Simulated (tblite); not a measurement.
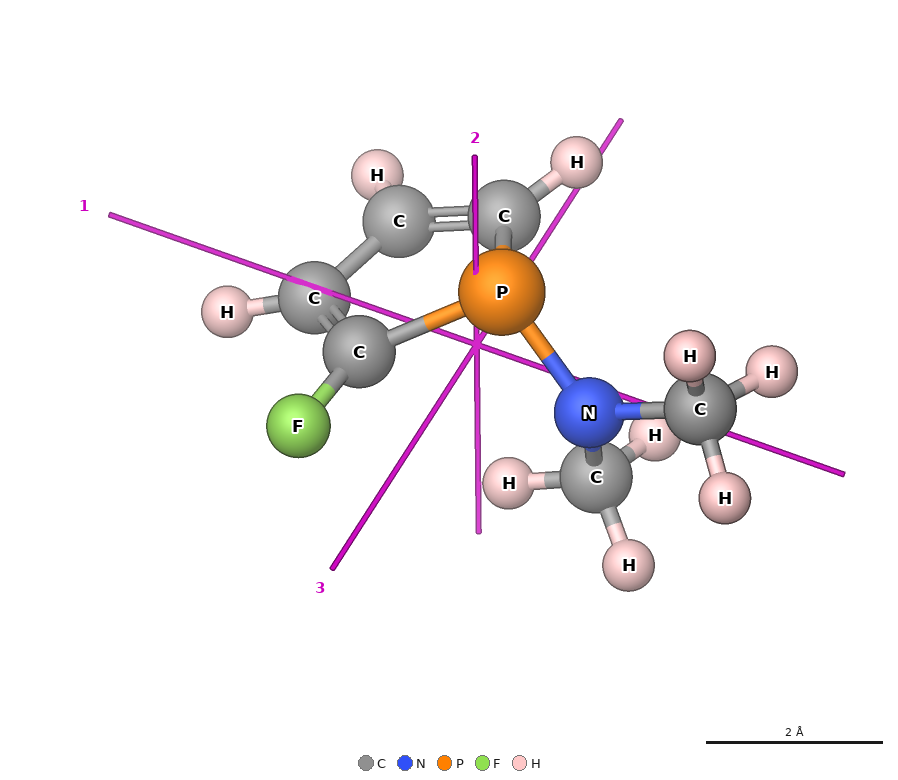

The three principal axes of inertia are drawn and numbered. Atoms fade into the background with distance from the viewer. The computed structure is the end point of a GFN2-xTB optimisation. A GFN2-xTB frequency run at this geometry shows a minimum. Masses are those of the most abundant isotopes; constants are for the rigid equilibrium geometry.

Q: Which line is the a axis (least moment of inertia), which b and which c?

A: a is line 1, b is line 3, c is line 2; the moments are 238, 427, 521 u Å².

Q: What kind of rotor is it, and what are its rotational constants in MHz?

A: An asymmetric top (C1): A = 2127, B = 1183, C = 970 MHz. Ray's parameter κ is −0.63, nearer the prolate limit.
